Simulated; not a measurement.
# LuSc4O: a trial structure relaxed, part 2 of 2

Aim: relax a trial structure of LuSc4O and see where it ends.

DFT PBE, scalar-relativistic, plane waves, PAW. The steps go on from the part before.

## (4) Spin check on a coarse mesh

Contents of input.yaml:

```yaml
crystal:
  lattice:
    - [3.9462876712, 0.0, 0.0]
    - [0.0, 3.9462876712, 0.0]
    - [0.0, 0.0, 8.4979227523]
  atoms:
    - { symbol: Lu, position: [0.5, 0.5, 0.0] }
    - { symbol: Sc, position: [0.0, 0.5, 0.6688679089], spin: 1.0 }
    - { symbol: Sc, position: [0.5, 0.0, 0.6688679089], spin: 1.0 }
    - { symbol: Sc, position: [0.0, 0.5, 0.3311320911], spin: 1.0 }
    - { symbol: Sc, position: [0.5, 0.0, 0.3311320911], spin: 1.0 }
    - { symbol: O, position: [0.0, 0.0, 0.5] }
basis:
  ecutwfc: 420
kpoints:
  mp_grid: { grid: [4, 4, 2] }
hamiltonian:
  xc: pbe
scf:
  occupations: { method: gaussian, width: 0.1 }
  lower_state_search: "off"
output:
  forces: true
  stress: true
  eigenvalues: true
  populations: true
magnetization:
  spin_polarized: true
```

Started as:

```console
$ dft run input.yaml --threads 1 --pin off --max-ram 2560MiB --backend cpu --events-out ev --progress --plain --runs-dir out
```

The log of the run, cut to the lines that bear on the results:

```text
[...]
SCF converged after 23 iterations
Magnetization: 0.7855 μB (37.8928 up, 37.1072 down)
Absolute magnetization: 0.8066 μB (∫|ρ↑−ρ↓|, with the PAW one-centre terms)
Spin contamination: 0.0109 ħ² per cell (⟨S²⟩ above its minimum at these occupations)
Per-site moments (μB) at R_I (Å): [(0.09445611329002607, 1.4176759282687785), (0.08667841709165384, 1.0064152559417747), (0.08667841709165375, 1.0064152559417747), (0.08667841709165391, 1.0064152559417745), (0.08667841709165382, 1.0064152559417745), (-0.0035938978805324815, 1.0064152559417745)]
Free energy (F): -23841.921609 eV
[...]
E sigma→0 (E₀):  -23841.900224 eV
Entropy (-TS):   -0.042770 eV (-7.128 meV/atom)
Fermi energy:    10.664019 eV
[...]
--- Forces (eV/Å), atoms counted from 1 ---
  atom   1  Lu     0.00000000     0.00000000     0.00000000
  atom   2  Sc     0.00000000     0.00000000    -0.01729866
  atom   3  Sc     0.00000000     0.00000000    -0.01729866
  atom   4  Sc     0.00000000     0.00000000     0.01729866
  atom   5  Sc     0.00000000     0.00000000     0.01729866
  atom   6  O     -0.00000000     0.00000000     0.00000000
[...]
--- Stress (GPa, compression-positive) ---
       -0.095882       0.000000       0.000000
        0.000000      -0.095882       0.000000
        0.000000       0.000000       0.155910
  P = ⅓ Tr σ = -0.0120 GPa (-0.120 kbar)
--- Band table (eV; the first three rows and the last of 24) ---
[...]
--- Löwdin populations: 6 sites ---
  site symbol       q [e]    m [muB]
     0     Lu     24.9127     0.1649
     1     Sc     10.7108     0.1516
     2     Sc     10.7108     0.1516
     3     Sc     10.7108     0.1516
     4     Sc     10.7108     0.1516
     5      O      6.7612    -0.0060
  spilling = 0.006439 (of n_electrons = 75.000000)
```

Run time: 26 s. Hardware: 1 thread of Intel Xeon at 2.70GHz, shared host; peak memory 0.51 GiB.

Per atom:

| atom | moment in the atom's sphere (μB) | Löwdin electrons |
| --- | --- | --- |
| Lu1 | 0.09 | 24.91 |
| Sc2 | 0.09 | 10.71 |
| Sc3 | 0.09 | 10.71 |
| Sc4 | 0.09 | 10.71 |
| Sc5 | 0.09 | 10.71 |
| O6 | 0.00 | 6.76 |

The Löwdin counts miss 0.48 of the 75 electrons, which the atomic orbitals do not span, so they are no charges.

The same cell is solved with trial moments on Sc. The largest site moment that stays is 0.09 μB and the cell's total 0.79 μB. The workflow keeps spin only above 0.25 μB on a site, so the next run goes without spin, although a moment survived, so a magnetic state may lie a little lower.

## (5) Final relaxation

The end of the coarse run is made exact in the group found at a tolerance of 0.06 Å and reduced to its primitive cell.

Contents of input.yaml:

```yaml
crystal:
  lattice:
    - [3.9462876712, 0.0, 0.0]
    - [0.0, 3.9462876712, 0.0]
    - [0.0, 0.0, 8.4979227523]
  atoms:
    - { symbol: Lu, position: [0.5, 0.5, 0.0] }
    - { symbol: Sc, position: [0.0, 0.5, 0.6688679089] }
    - { symbol: Sc, position: [0.5, 0.0, 0.6688679089] }
    - { symbol: Sc, position: [0.0, 0.5, 0.3311320911] }
    - { symbol: Sc, position: [0.5, 0.0, 0.3311320911] }
    - { symbol: O, position: [0.0, 0.0, 0.5] }
basis:
  ecutwfc: 420
kpoints:
  mp_grid: { grid: [10, 10, 6] }
hamiltonian:
  xc: pbe
scf:
  occupations: { method: gaussian, width: 0.1 }
output:
  forces: true
  stress: true
  eigenvalues: true
  write_density: true
  write_potential: true
  elf: true
  volumetric_format: npy
relax:
  adjacent_minimum: "off"
  f_tol: 0.01
  max_steps: 80
  cell: { stress_tol: 0.05 }
```

Started as:

```console
$ dft run input.yaml --threads 1 --pin off --max-ram 2560MiB --backend cpu --events-out ev --progress --plain --runs-dir out
```

The log of the run, cut to the lines that bear on the results:

```text
Warning: RAYON_NUM_THREADS=1 ignored (pool sized by the plan → 1); use --threads N
[...]
[... 5 set-up lines as earlier in the session ...]
[...]
Crystal: 6 atoms, lattice volume = 132.340 Å³
Basis set: ecut = 420 eV, 2629 PW (Γ), exchange–correlation on 54×54×120 points (8 copies of the dense FFT grid, shifted against one another)
Bands: 45, of which v1, the nominal top of the filled ones, is band 38 counted from 1 (37 counted from 0)
[... 1 set-up line as earlier in the session ...]
Space group: P4/mmm (ITA 123), of the structure as read, at distance tolerance 5.1e-5 Å
k-points: 84 of 600
[...]
       -0.003904       0.000000       0.000000
        0.000000      -0.003904       0.000000
        0.000000       0.000000      -0.009625
  P = ⅓ Tr σ = -0.0058 GPa (-0.058 kbar)
--- Band table (eV; the first three rows and the last of 84) ---
[...]
--- Relaxed structure (2 steps of the walk, 2 accepted, 1 SCFs on fresh bases) ---
  F+E_penalty+E_count = -23841.92853034 eV   max|allowed force component| = 3.129e-3 eV/Å   (the final SCF, on the basis selected at the relaxed cell)
  cell:  # Å, volume = 132.2787 Å³
    - [3.9423114939932504, 0.0, 0.0]
    - [0.0, 3.9423114939932504, 0.0]
    - [0.0, 0.0, 8.511147633486713]
  atoms:
    - { symbol: Lu, position: [0.5000000000000001, 0.5000000000000001, 0.0] }
    - { symbol: Sc, position: [-9.531950623071244e-38, 0.5000000000000001, 0.6687284706902804] }
    - { symbol: Sc, position: [0.5000000000000001, 0.0, 0.6687284706902804] }
    - { symbol: Sc, position: [-9.531950623071244e-38, 0.5000000000000001, 0.33127152930971965] }
    - { symbol: Sc, position: [0.5000000000000001, 0.0, 0.33127152930971965] }
    - { symbol: O, position: [-4.765975311535622e-37, 0.0, 0.5] }
```

Wall time 1.8 min (1 thread of Intel Xeon at 2.70GHz, shared host); peak memory 0.7 GiB.

Relaxation path:

| step | E - E(step 1) (eV/cell) | largest force component (eV/Å) | pressure (GPa) | volume (Å³) |
| --- | --- | --- | --- | --- |
| 1 | 0.0000 | 0.0053 | -0.03 | 132.34 |
| 2 | -0.0002 | 0.0031 | -0.01 | 132.28 |
| 3 | -0.0002 | 0.0031 | -0.01 | 132.28 |

Step 1 is the start. Step 3 repeats the geometry before it on a plane-wave basis chosen anew for that cell, so its energy need not be comparable with the rows above.

|  | before | after | change |
| --- | --- | --- | --- |
| a (Å) | 3.946 | 3.942 | -0.1 % |
| b (Å) | 3.946 | 3.942 | -0.1 % |
| c (Å) | 8.498 | 8.511 | +0.2 % |
| volume (Å³/atom) | 22.06 | 22.05 | 0.0 % |
| shortest distance (Å) | 2.440 | 2.439 | 0.0 % |
| space group (0.01 Å) | P4/mmm | P4/mmm | same |

Forces and stress were held to the start's 16 operations: a distortion of lower symmetry was not tested.

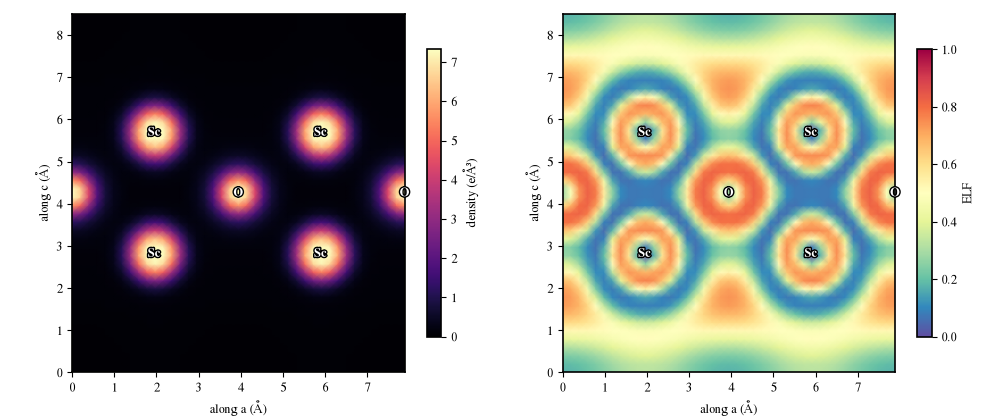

Density (left) and ELF (right) in a lattice plane of the grid's cell (edges 3.94 and 8.51 Å, at 0.000 of the third edge), which holds Sc and O. Only atoms in the plane are labelled. Both are smooth fields of the valence electrons: close to the nuclei they are not physical.

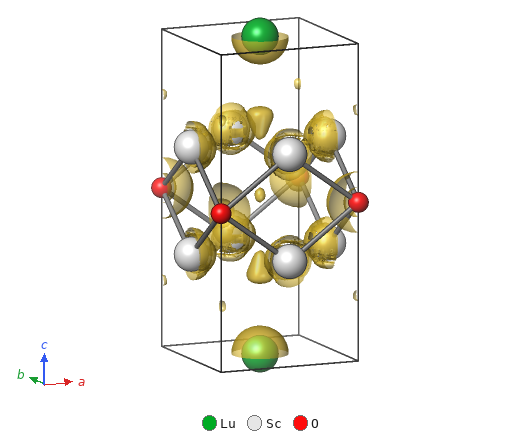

Surface of ELF = 0.73, drawn in one cell.

The highest ELF values outside the cores: 0.82 in the shell around O, 0.6 Å from O; 0.79 between the atoms, 2.1 Å from Sc.

## (6) A further run, with the input changed

Contents of input.yaml:

```yaml
crystal:
  lattice:
    - [3.942311494, 0.0, 0.0]
    - [0.0, 3.942311494, 0.0]
    - [0.0, 0.0, 8.5111476335]
  atoms:
    - { symbol: Lu, position: [0.5, 0.5, 0.0] }
    - { symbol: Sc, position: [0.0, 0.5, 0.6687284707] }
    - { symbol: Sc, position: [0.5, 0.0, 0.6687284707] }
    - { symbol: Sc, position: [0.0, 0.5, 0.3312715293] }
    - { symbol: Sc, position: [0.5, 0.0, 0.3312715293] }
    - { symbol: O, position: [0.0, 0.0, 0.5] }
basis:
  ecutwfc: 420
kpoints:
  mp_grid: { grid: [1, 1, 1] }
hamiltonian:
  xc: pbe
scf:
  occupations: { method: gaussian, width: 0.1 }
  max_iter: 80
output:
  forces: true
  eigenvalues: true
  stress: true
```

Started as:

```console
$ dft run input.yaml --threads 1 --pin off --max-ram 2560MiB --backend cpu --events-out ev --progress --plain --runs-dir out
```

The log of the run, cut to the lines that bear on the results:

```text
Warning: RAYON_NUM_THREADS=1 ignored (pool sized by the plan → 1); use --threads N
[...]
[... 5 set-up lines as earlier in the session ...]
[...]
Crystal: 6 atoms, lattice volume = 132.279 Å³
Basis set: ecut = 420 eV, 2613 PW (Γ), exchange–correlation on 54×54×120 points (8 copies of the dense FFT grid, shifted against one another)
Bands: 45, of which v1, the nominal top of the filled ones, is band 38 counted from 1 (37 counted from 0)
[... 2 set-up lines as earlier in the session ...]
k-points: 1
[...]
SCF iter   1: F=—  HF=-23850.393632 eV  |F-HF|=—  |Δ(HF+E_count)|=         —  Δρ=5.61e-2  dr2=1.23e1  ethr=1.77e-3  ⟨swp⟩=7.0  Hψ=164  notcnv=0
[...]
SCF iter  13: F=-23849.095487 eV  HF=-23849.095487 eV  |F-HF|=1.85e-8  |Δ(HF+E_count)|=   1.09e-8  Δρ=2.63e-6  dr2=1.67e-8  ethr=1.33e-10  ⟨swp⟩=12.0  Hψ=223  notcnv=0
[...]
SCF converged after 13 iterations
Free energy (F): -23849.095487 eV
[...]
E sigma→0 (E₀):  -23849.033005 eV
Entropy (-TS):   -0.124965 eV (-20.827 meV/atom)
Fermi energy:    10.662937 eV
[...]
--- Forces (eV/Å), atoms counted from 1 ---
  atom   1  Lu    -0.00000000     0.00000000     0.00000000
  atom   2  Sc    -0.00000000     0.00000000    -0.57645363
  atom   3  Sc    -0.00000000    -0.00000000    -0.57645363
  atom   4  Sc    -0.00000000    -0.00000000     0.57645363
  atom   5  Sc    -0.00000000     0.00000000     0.57645363
  atom   6  O      0.00000000     0.00000000     0.00000000
[...]
--- Stress (GPa, compression-positive) ---
      -18.646895       0.000000       0.000000
        0.000000     -18.646895       0.000000
        0.000000       0.000000      10.336682
  P = ⅓ Tr σ = -8.9857 GPa (-89.857 kbar)
--- Band table (eV) ---
[...]
```

Wall time 1.4 s (1 thread of Intel Xeon at 2.70GHz, shared host); peak memory 0.35 GiB.

## (7) Checking the result

This run ends as converged. Convergence says nothing about whether the input makes sense.

The suspect setting: kpoints.mp_grid.grid is [1, 1, 1]. The zone is sampled at a single point, which suits only large cells or molecules.

The way back: set kpoints.mp_grid.grid to [10, 10, 6].

| run | ending | energy change | pressure (GPa) | gap (eV) | force (eV/Å) | cycles | time |
| --- | --- | --- | --- | --- | --- | --- | --- |
| step 5 | converged | 0 | 0.0 | 0.00 | 0.00 | - | 1.8 min |
| altered | converged | -1.19 eV/atom | -9.0 | 0.00 | 0.58 | 13 | 1.4 s |

Changing the k-point mesh moves the energy by -1.19 eV/atom, and the pressure goes from 0.0 to -9.0 GPa and the largest force goes from 0.00 to 0.58 eV/Å. The energy is not variational in the mesh, so the sign tells nothing.

## (8) What came out

What follows sums up all 2 parts. Changes of volume or cell count from the first structure of part 1.

```
                                                              quantity                                                                      value
                                symmetry at the end (tolerance 0.05 Å)                                               space group P4/mmm (No. 123)
                                                     conventional cell  a = 3.942 Å, b = 3.942 Å, c = 8.511 Å, α = 90.00°, β = 90.00°, γ = 90.00°
                                                                volume                                                              22.05 Å³/atom
energy over the elements (uncorrected; H, N, O, F and Cl as molecules)                                                              -0.21 eV/atom
                                                       gap on the mesh                                                               none (metal)
```

**Reading.** The space group P4/mmm (No. 123) is kept, and the volume per atom grows by 20.2 % from the first guess. A negative formation energy is needed for stability but isn't enough; other structures and compounds were not set against it here. No finished test with a distortion of lower symmetry is shown, so the end may be a saddle point. The runs treat Lu without spin-orbit coupling. Some metallic runs here have no spin polarisation while others do; where cell and settings agree, the difference is what magnetism gains. Other magnetic orders were not searched.
